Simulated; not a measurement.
## ZrH₃Cl₂O₂: geometry relaxation

The run: geometry relaxation of ZrH₃Cl₂O₂, multiplicity 2. Method and program: UKS PBE0-D4/def2-SVP.

The input holds or restrains some coordinates. It belongs to a series of runs on one base structure; here: pulled along the bonds that form and break, towards end A. Figures and captions count atoms from 1; the log counts them from 0 in places.

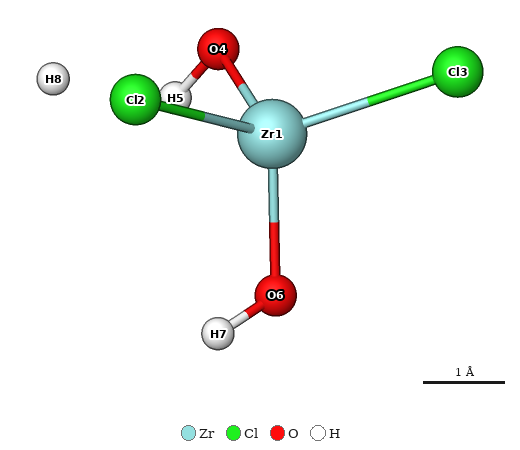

The structure as given in the input (ball-and-stick view, seen at a tilt; atoms are numbered from 1 in the order of the input). Sticks mark near contacts.

Input:
```yaml
crystal:
  periodic: [false, false, false]
  atoms:
    - { symbol: Zr, position_ang: [0.0, 0.0, 0.0] }
    - { symbol: Cl, position_ang: [0.0, 0.0, 2.77] }
    - { symbol: Cl, position_ang: [2.3764, 0.0, -0.8392] }
    - { symbol: O, position_ang: [-0.975, 1.6891, -0.6893] }
    - { symbol: H, position_ang: [-1.9328, 1.4584, -0.9117] }
    - { symbol: O, position_ang: [-0.975, -1.6891, -0.6893] }
    - { symbol: H, position_ang: [-1.4296, -2.1548, 0.0831] }
    - { symbol: H, position_ang: [0.0, 0.0, 4.44] }
magnetization:
  spin_polarized: true
  initial_magnetization: 1
basis:
  gaussian: { orbitals: def2-SVP }
hamiltonian:
  xc: pbe0
  dispersion: d4
relax:
  f_tol: 0.15
  max_steps: 25
  restrain:
    - { distance: [1, 7], at: 2.57, k: 30.0 }
    - { distance: [0, 1], at: 2.52, k: 30.0 }
output:
  orbitals: {}
```

Machine: 4 threads of AMD EPYC (Zen 3), 24 GiB of memory available, shared host.

Launch command:
```bash
dft run input.yaml --threads 4 --pin off --max-ram 5120MiB --backend cpu --events-out ev --progress --plain --runs-dir out
```

What the program printed:
```
The last accepted step is kept in [file] (removed where the run ends without a failure and the disk answers)
Engine: dft, x86_64-unknown-linux-gnu
Functional definition: PBE0
  parameter a = 0.25
  parameter kappa = 0.804
  parameter beta = 0.06672455060314922
  exchange = (1 - a)*pbe_x(kappa = kappa, mu = beta*pi^2/3) + a*exact_x
  correlation = pbe_c(beta = beta)
1129 factors; integrals over basis functions are off by at most 4.7e-4 eV
mean field evaluation 1: about -30437.1117 eV, gradient 5.2e1 eV
mean field evaluation 2: about -30253.2928 eV, gradient 2.1e2 eV
mean field evaluation 4: about -30447.1131 eV, gradient 1.2e1 eV
mean field evaluation 8: about -30448.1457 eV, gradient 3.4e-1 eV
mean field evaluation 16: about -30448.1470 eV, gradient 9.7e-4 eV
mean field -30448.14704370 eV, -1118.9487653608 hartree, gradient 4.4e-5 eV, S^2 0.766908; 2 other end points of the search recorded, 0 dependent functions left out
the calculation of the forces begins
reference -30448.14710989 eV, -1118.9487677932 hartree; 33, 32 occupied and 77, 78 virtual orbitals, 1129 factors
relax step   1: F+E_penalty+E_count = -30448.30354030 eV  Δ(F+E_penalty+E_count) = +0.000e0 eV  max|allowed force component| = 3.057e0 eV/Å  E_restraint = 13.08750000 eV  max|allowed force component, restraints' pulls added| = 3.571e1 eV/Å  Δτ_max = 0.0000 Å  (47 SCF iters, accepted)
  distance Cl 1 - H 7 = 1.6700 Å
  distance Zr 0 - Cl 1 = 2.7700 Å
these checks for a lower state are left out or cut short: starts, cluster_reference, orbital_swaps, neighbouring_geometries, increment
1129 factors; integrals over basis functions are off by at most 7.7e-4 eV
mean field evaluation 32: about -30448.9286 eV, gradient 5.4e-4 eV
mean field -30448.92863610 eV, -1118.9774883514 hartree, gradient 1.2e-5 eV, S^2 0.753720; 0 other end points of the search recorded, 0 dependent functions left out
the calculation of the forces begins
reference -30448.92870244 eV, -1118.9774907894 hartree; 33, 32 occupied and 77, 78 virtual orbitals, 1129 factors
relax step   2: F+E_penalty+E_count = -30449.09507297 eV  Δ(F+E_penalty+E_count) = -7.915e-1 eV  max|allowed force component| = 2.664e0 eV/Å  E_restraint = 4.52029085 eV  max|allowed force component, restraints' pulls added| = 2.059e1 eV/Å  Δτ_max = 0.1950 Å  (42 SCF iters, accepted)
  distance Cl 1 - H 7 = 2.0237 Å
  distance Zr 0 - Cl 1 = 2.5734 Å
these checks for a lower state are left out or cut short: starts, cluster_reference, orbital_swaps, neighbouring_geometries, increment
1129 factors; integrals over basis functions are off by at most 8.8e-4 eV
mean field -30449.71156938 eV, -1119.0062606189 hartree, gradient 2.0e-5 eV, S^2 0.750584; 0 other end points of the search recorded, 0 dependent functions left out
the calculation of the forces begins
reference -30449.71163547 eV, -1119.0062630475 hartree; 33, 32 occupied and 77, 78 virtual orbitals, 1129 factors
relax step   3: F+E_penalty+E_count = -30449.88537508 eV  Δ(F+E_penalty+E_count) = -7.903e-1 eV  max|allowed force component| = 1.576e0 eV/Å  E_restraint = 0.52406347 eV  max|allowed force component, restraints' pulls added| = 5.150e0 eV/Å  Δτ_max = 0.1949 Å  (35 SCF iters, accepted)
  distance Cl 1 - H 7 = 2.4071 Å
  distance Zr 0 - Cl 1 = 2.4284 Å
these checks for a lower state are left out or cut short: starts, cluster_reference, orbital_swaps, neighbouring_geometries, increment
1130 factors; integrals over basis functions are off by at most 8.4e-4 eV
mean field -30449.89481354 eV, -1119.0129947177 hartree, gradient 2.6e-5 eV, S^2 0.750326; 0 other end points of the search recorded, 0 dependent functions left out
the calculation of the forces begins
reference -30449.89487952 eV, -1119.0129971424 hartree; 33, 32 occupied and 77, 78 virtual orbitals, 1130 factors
relax step   4: F+E_penalty+E_count = -30450.07226484 eV  Δ(F+E_penalty+E_count) = -1.869e-1 eV  max|allowed force component| = 1.588e0 eV/Å  E_restraint = 0.03177774 eV  max|allowed force component, restraints' pulls added| = 7.704e-1 eV/Å  Δτ_max = 0.1905 Å  (33 SCF iters, accepted)
  distance Cl 1 - H 7 = 2.5748 Å
  distance Zr 0 - Cl 1 = 2.4742 Å
these checks for a lower state are left out or cut short: starts, cluster_reference, orbital_swaps, neighbouring_geometries, increment
1130 factors; integrals over basis functions are off by at most 8.5e-4 eV
mean field -30449.96418564 eV, -1119.0155440952 hartree, gradient 1.0e-5 eV, S^2 0.750312; 0 other end points of the search recorded, 0 dependent functions left out
the calculation of the forces begins
reference -30449.96425194 eV, -1119.0155465318 hartree; 33, 32 occupied and 77, 78 virtual orbitals, 1130 factors
relax step   5: F+E_penalty+E_count = -30450.14018836 eV  Δ(F+E_penalty+E_count) = -6.792e-2 eV  max|allowed force component| = 1.442e0 eV/Å  E_restraint = 0.03071166 eV  max|allowed force component, restraints' pulls added| = 5.483e-1 eV/Å  Δτ_max = 0.0960 Å  (34 SCF iters, accepted)
  distance Cl 1 - H 7 = 2.5844 Å
  distance Zr 0 - Cl 1 = 2.4771 Å
these checks for a lower state are left out or cut short: starts, cluster_reference, orbital_swaps, neighbouring_geometries, increment
1130 factors; integrals over basis functions are off by at most 8.5e-4 eV
mean field -30450.01934176 eV, -1119.0175710453 hartree, gradient 1.4e-5 eV, S^2 0.750319; 0 other end points of the search recorded, 0 dependent functions left out
the calculation of the forces begins
reference -30450.01940822 eV, -1119.0175734876 hartree; 33, 32 occupied and 77, 78 virtual orbitals, 1130 factors
relax step   6: F+E_penalty+E_count = -30450.19477301 eV  Δ(F+E_penalty+E_count) = -5.458e-2 eV  max|allowed force component| = 1.446e0 eV/Å  E_restraint = 0.02639903 eV  max|allowed force component, restraints' pulls added| = 6.346e-1 eV/Å  Δτ_max = 0.1530 Å  (32 SCF iters, accepted)
  distance Cl 1 - H 7 = 2.5804 Å
  distance Zr 0 - Cl 1 = 2.4794 Å
these checks for a lower state are left out or cut short: starts, cluster_reference, orbital_swaps, neighbouring_geometries, increment
1130 factors; integrals over basis functions are off by at most 8.3e-4 eV
mean field evaluation 64: about -30450.0596 eV, gradient 4.7e-1 eV
mean field -30450.10591641 eV, -1119.0207526050 hartree, gradient 2.5e-5 eV, S^2 0.750332; 0 other end points of the search recorded, 0 dependent functions left out
the calculation of the forces begins
reference -30450.10598296 eV, -1119.0207550505 hartree; 33, 32 occupied and 77, 78 virtual orbitals, 1130 factors
relax step   7: F+E_penalty+E_count = -30450.28210016 eV  Δ(F+E_penalty+E_count) = -8.733e-2 eV  max|allowed force component| = 1.442e0 eV/Å  E_restraint = 0.02310868 eV  max|allowed force component, restraints' pulls added| = 2.219e-1 eV/Å  Δτ_max = 0.1999 Å  (33 SCF iters, accepted)
  distance Cl 1 - H 7 = 2.5796 Å
  distance Zr 0 - Cl 1 = 2.4819 Å
these checks for a lower state are left out or cut short: starts, cluster_reference, orbital_swaps, neighbouring_geometries, increment
1130 factors; integrals over basis functions are off by at most 8.1e-4 eV
mean field -30450.12928228 eV, -1119.0216112849 hartree, gradient 1.2e-5 eV, S^2 0.750343; 0 other end points of the search recorded, 0 dependent functions left out
the calculation of the forces begins
reference -30450.12934881 eV, -1119.0216137297 hartree; 33, 32 occupied and 77, 78 virtual orbitals, 1130 factors
relax step   8: F+E_penalty+E_count = -30450.30539149 eV  Δ(F+E_penalty+E_count) = -2.329e-2 eV  max|allowed force component| = 1.380e0 eV/Å  E_restraint = 0.02567468 eV  max|allowed force component, restraints' pulls added| = 3.950e-1 eV/Å  Δτ_max = 0.1766 Å  (33 SCF iters, accepted)
  distance Cl 1 - H 7 = 2.5769 Å
  distance Zr 0 - Cl 1 = 2.4792 Å
these checks for a lower state are left out or cut short: starts, cluster_reference, orbital_swaps, neighbouring_geometries, increment
1130 factors; integrals over basis functions are off by at most 7.6e-4 eV
mean field -30450.16348394 eV, -1119.0228681725 hartree, gradient 1.1e-5 eV, S^2 0.750374; 0 other end points of the search recorded, 0 dependent functions left out
the calculation of the forces begins
reference -30450.16355066 eV, -1119.0228706245 hartree; 33, 32 occupied and 77, 78 virtual orbitals, 1130 factors
relax step   9: F+E_penalty+E_count = -30450.34094181 eV  Δ(F+E_penalty+E_count) = -3.555e-2 eV  max|allowed force component| = 1.368e0 eV/Å  E_restraint = 0.02411905 eV  max|allowed force component, restraints' pulls added| = 1.475e-1 eV/Å  Δτ_max = 0.2000 Å  (36 SCF iters, accepted)
  distance Cl 1 - H 7 = 2.5774 Å
  distance Zr 0 - Cl 1 = 2.4806 Å
1130 factors; integrals over basis functions are off by at most 7.6e-4 eV
mean field evaluation 96: about -30450.1635 eV, gradient 7.5e-2 eV
```

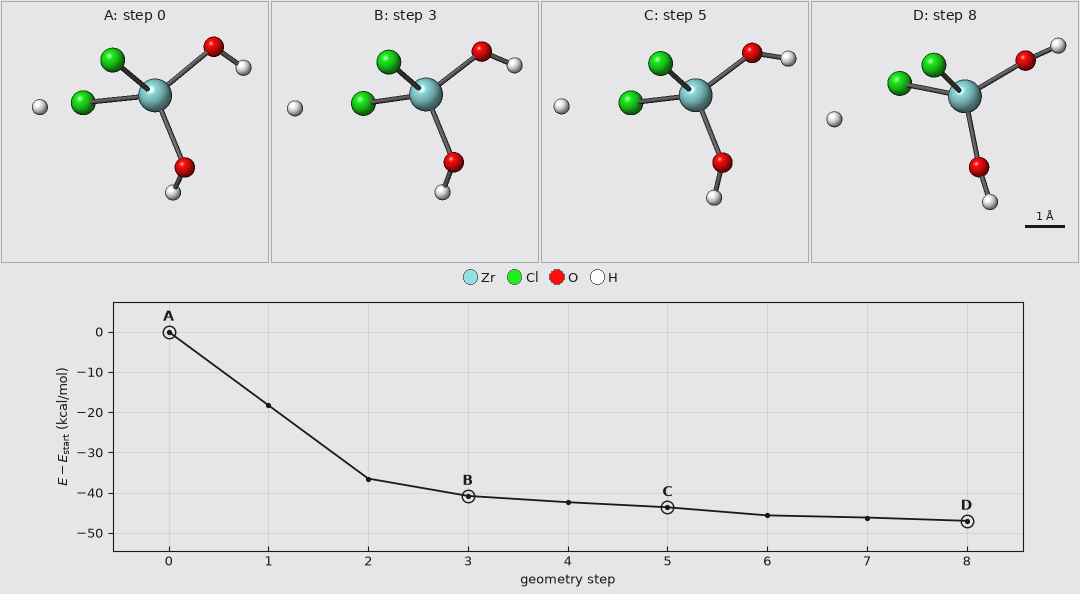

Frames of the restrained relaxation (ball-and-stick view, seen at a tilt) above the curves, on which the letters mark them (the first geometry is step 0 here and step 1 in the log).

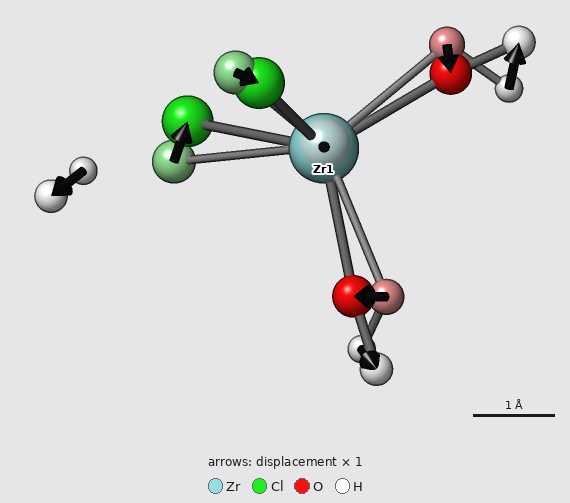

Start (faint) and end (solid) with the displacements as black arrows, at true length (ball-and-stick view, seen at a tilt). The two geometries are laid on each other by the best rigid fit. The energy falls by 47.0 kcal/mol in 8 geometry steps. Largest force component: 3.1 eV/Å at the start, 1.4 eV/Å at the end. The largest move after the best rigid fit is that of H5, 0.61 Å. By element the largest moves are H 0.61 Å, Cl 0.55 Å, O 0.53 Å, Zr 0.10 Å. Distances before and after: Zr1–Cl2 2.770 → 2.481 Å, Zr1–O4 2.069 → 1.888 Å, Zr1–Cl3 2.520 → 2.357 Å, O4–H5 1.010 → 0.959 Å. Among the angles that change: Zr1–O4–H5 109.5° → 174.2°, Zr1–O6–H7 109.5° → 173.5°. (Atoms are counted from 1 in the order of the input.)

```
mean field -30450.16348394 eV, -1119.0228681725 hartree, gradient 1.1e-5 eV, S^2 0.750374; 1 other end points of the search recorded, 0 dependent functions left out
the calculation of the forces begins
reference -30450.16355066 eV, -1119.0228706245 hartree; 33, 32 occupied and 77, 78 virtual orbitals, 1130 factors
Total energy: -30450.34100853 eV, -1119.0293920812 hartree
Atom 0 at    -0.068313     0.000465     0.077613 Å, force     0.153252     0.246842     1.302384 eV/Å
Atom 1 at     0.158809     0.481021     2.500585 Å, force    -0.119189    -0.203784    -1.367516 eV/Å
Atom 2 at     2.053145    -0.038303    -0.948892 Å, force    -0.002748    -0.002036    -0.024198 eV/Å
Atom 3 at    -1.119511     1.340511    -0.736981 Å, force    -0.063561     0.087606    -0.061240 eV/Å
Atom 4 at    -1.712168     1.949794    -1.180551 Å, force     0.046748    -0.048094     0.033307 eV/Å
Atom 5 at    -0.887620    -1.685276    -0.152237 Å, force    -0.020962    -0.089486    -0.040864 eV/Å
Atom 6 at    -1.340658    -2.502891    -0.364052 Å, force     0.016657     0.049376     0.025953 eV/Å
Atom 7 at    -0.019684    -0.241721     4.968116 Å, force    -0.010197    -0.040424     0.132173 eV/Å
Dipole moment:    -0.732701    -0.157437    -0.607157 e Å
```

Trajectory as extended XYZ (Å, eV, eV/Å), 9 frames, from step=1 to step=9:
```
8
Properties=species:S:1:pos:R:3:forces:R:3 step=1 energy=-30448.30354
Zr    0.0000    0.0000    0.0000   -0.1656   0.1240  -1.5767
Cl    0.0000    0.0000    2.7700   -0.1260  -0.0038  -1.2113
Cl    2.3764    0.0000   -0.8392   -1.9254   0.0176   0.7767
O    -0.9750    1.6891   -0.6893   -0.6312  -3.0573   0.7866
H    -1.9328    1.4584   -0.9117    1.7084   0.6979   0.2434
O    -0.9750   -1.6891   -0.6893    0.4134   1.6792   2.8001
H    -1.4296   -2.1548    0.0831    0.6940   0.5631  -1.5266
H     0.0000    0.0000    4.4400    0.0324  -0.0207  -0.2922
8
Properties=species:S:1:pos:R:3:forces:R:3 step=2 energy=-30449.09507
Zr    0.0003    0.0009    0.0016   -0.0772   0.1276  -0.4736
Cl   -0.0016    0.0000    2.5750   -0.0981  -0.0491  -2.5963
Cl    2.3536    0.0002   -0.8299   -1.8060   0.0165   0.6270
O    -0.9742    1.6585   -0.6787   -0.1912  -2.6637   0.6522
H    -1.9219    1.4637   -0.9109    1.1617   0.5376   0.1546
O    -0.9671   -1.6672   -0.6653    0.5246   1.6832   2.1759
H    -1.4256   -2.1522    0.0731    0.4807   0.3500  -1.1125
H     0.0004   -0.0002    4.5987    0.0055  -0.0021   0.5728
8
Properties=species:S:1:pos:R:3:forces:R:3 step=3 energy=-30449.88538
Zr    0.0060    0.0030   -0.0418    0.1657   0.0065  -0.2341
Cl   -0.0042   -0.0025    2.3866   -0.0743  -0.0372  -1.2648
Cl    2.3129    0.0007   -0.8196   -1.0941   0.0182   0.3070
O    -0.9692    1.6097   -0.6696   -0.1231  -1.5757   0.3004
H    -1.9087    1.4721   -0.9097    0.5711   0.4008   0.0367
O    -0.9545   -1.6311   -0.6335    0.3089   1.0639   1.2730
H    -1.4189   -2.1484    0.0577    0.2440   0.1229  -0.6793
H     0.0007    0.0001    4.7936    0.0017   0.0007   0.2611
8
Properties=species:S:1:pos:R:3:forces:R:3 step=4 energy=-30450.07226
Zr    0.0305    0.0088   -0.0645   -0.7276   0.1558   1.5883
Cl   -0.0406   -0.0326    2.4084    0.0528   0.0032  -1.4026
Cl    2.1924    0.0125   -0.8792    0.7045  -0.0140  -0.3227
O    -0.9478    1.5449   -0.6857   -0.5574  -0.3689  -0.2205
H    -1.8650    1.4933   -1.0130    0.5017   0.2880   0.1280
O    -0.9704   -1.5393   -0.6076   -0.1749  -0.3753   0.7704
H    -1.3623   -2.1783    0.0231    0.1966   0.3092  -0.6873
H     0.0271   -0.0058    4.9822    0.0043   0.0020   0.1464
8
Properties=species:S:1:pos:R:3:forces:R:3 step=5 energy=-30450.14019
Zr   -0.0031    0.0156   -0.0241   -0.0618   0.0613   1.1564
Cl   -0.0335   -0.0379    2.4522    0.0089   0.0338  -1.4416
Cl    2.1800    0.0057   -0.9020    0.0351  -0.0112  -0.0222
O    -0.9595    1.5427   -0.6934   -0.2503  -0.3589  -0.0164
H    -1.8504    1.5541   -1.0712    0.2091   0.2218   0.0307
O    -0.9753   -1.5396   -0.5923    0.0055  -0.0548   0.5483
H    -1.3436   -2.2478   -0.0404    0.0484   0.1049  -0.3977
H     0.0494    0.0107    5.0348    0.0051   0.0031   0.1425
8
Properties=species:S:1:pos:R:3:forces:R:3 step=6 energy=-30450.19477
Zr   -0.0285    0.0170    0.0141    0.1434   0.0091   1.0544
Cl   -0.0267   -0.0154    2.4932    0.0018   0.0346  -1.4465
Cl    2.1550   -0.0140   -0.9136   -0.1912   0.0056   0.0994
O    -0.9879    1.5254   -0.6665   -0.6173  -0.1390  -0.2896
H    -1.8294    1.6577   -1.1410    0.6077   0.0584   0.3161
O    -0.9748   -1.5417   -0.5516   -0.1828  -0.5766   0.6346
H    -1.3204   -2.3597   -0.1422    0.2321   0.6049  -0.5116
H     0.0767    0.0342    5.0711    0.0062   0.0030   0.1432
8
Properties=species:S:1:pos:R:3:forces:R:3 step=7 energy=-30450.28210
Zr   -0.0439    0.0164    0.0273    0.1160   0.0985   1.1978
Cl    0.0549    0.1669    2.5027   -0.0432  -0.0435  -1.4420
Cl    2.1121   -0.0191   -0.9425   -0.0799  -0.0061   0.0426
O    -1.0242    1.4765   -0.6964   -0.1806  -0.0640  -0.0797
H    -1.7951    1.7872   -1.1821    0.1602   0.0348   0.0878
O    -0.9508   -1.5904   -0.4076   -0.0170  -0.1628   0.2219
H    -1.3209   -2.4566   -0.2084    0.0457   0.1569  -0.1684
H     0.0319   -0.0773    5.0706   -0.0012  -0.0137   0.1400
8
Properties=species:S:1:pos:R:3:forces:R:3 step=8 energy=-30450.30539
Zr    0.0066    0.0154    0.0694   -0.3356   0.0357   1.0172
Cl    0.1269    0.2859    2.5309   -0.0369  -0.0851  -1.3803
Cl    2.1369   -0.0158   -0.9485   -0.0059   0.0086   0.0040
O    -1.0815    1.3546   -0.7116    0.0220   0.1532   0.0010
H    -1.8043    1.7797   -1.1820    0.1609  -0.0590   0.0964
O    -0.9130   -1.5895   -0.3192   -0.0084  -0.3654   0.1701
H    -1.4177   -2.4111   -0.3488    0.2106   0.3350  -0.0477
H     0.0101   -0.1156    5.0736   -0.0066  -0.0230   0.1394
8
Properties=species:S:1:pos:R:3:forces:R:3 step=9 energy=-30450.34094
Zr   -0.0683    0.0005    0.0776    0.1533   0.2468   1.3024
Cl    0.1588    0.4810    2.5006   -0.1192  -0.2038  -1.3675
Cl    2.0531   -0.0383   -0.9489   -0.0027  -0.0020  -0.0242
O    -1.1195    1.3405   -0.7370   -0.0636   0.0876  -0.0612
H    -1.7122    1.9498   -1.1806    0.0467  -0.0481   0.0333
O    -0.8876   -1.6853   -0.1522   -0.0210  -0.0895  -0.0409
H    -1.3407   -2.5029   -0.3641    0.0167   0.0494   0.0260
H    -0.0197   -0.2417    4.9681   -0.0102  -0.0404   0.1322
```

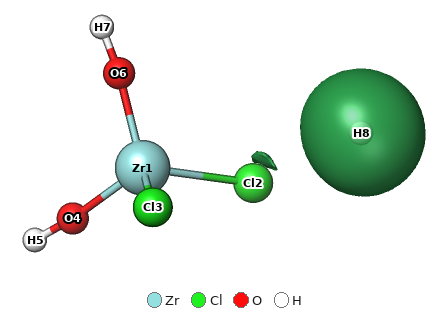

Isosurface of the spin density at +0.02 e/Å³ (green), seen at a tilt. The unpaired spin (1 electron) lies mostly on H8 (about 0.9), in electrons by Hirshfeld's partition.

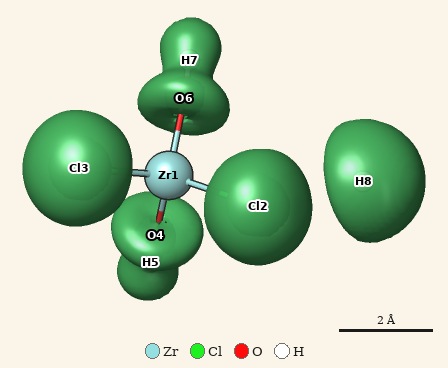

Isosurface of the electron localisation function at 0.75 (green), seen at an oblique angle. Core shells and regions of very low density are left out. Values along some short contacts: Cl2···H8 (2.58 Å): the ELF is only about 0.10 between them; a non-bonded, intermolecular contact. Zr–O (1.89 Å): the ELF peaks at about 0.80 in the valence shell of O, 0.5 Å from its nucleus, and drops to about 0.20 between the two atoms.

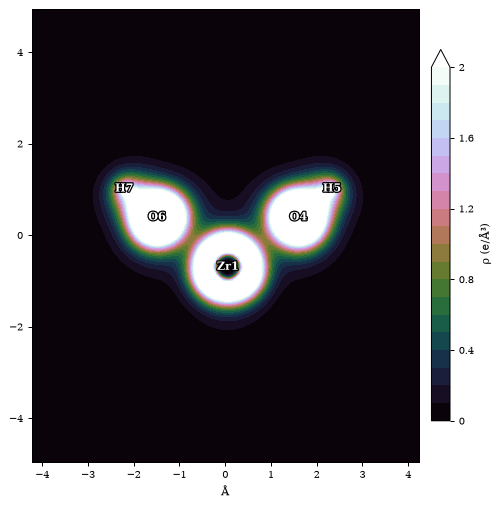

Total electron density on the plane of atoms O4, Zr1 and O6.

Results in brief:

```csv
quantity,value
outcome,converged under the restraints of the input
total energy,−30450.3410 eV
mean-field energy,−30450.1636 eV
⟨S²⟩,0.750
"largest force (length of the vector) at the end, held atoms and coordinates included",1.388 eV/Å
wall time,28 s (CPU time 1.7 min)
peak memory,0.41 GiB
```
